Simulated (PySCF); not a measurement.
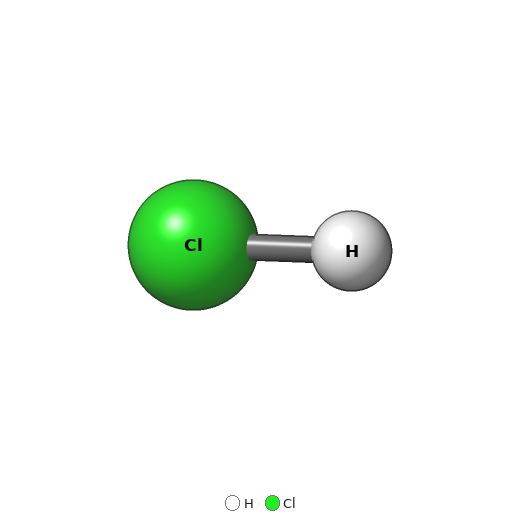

The geometry was computed by an optimisation with PBE0-D4/def2-TZVP. No frequency run is at hand to confirm it as a minimum. Method: RHF-CCSD(T), frozen core/def2-TZVPP, density fitting (PySCF 2.14.0).

Predict the main results.

The species is HCl.
- T1 diagnostic: 0.006

Time and hardware: a run of the CCSD(T)/def2-TZVPP calculation behind this (2 atoms in its input) took 2.3 s of wall time on 4 threads of Arm Neoverse V1. The host was shared with other jobs, which can slow a run.
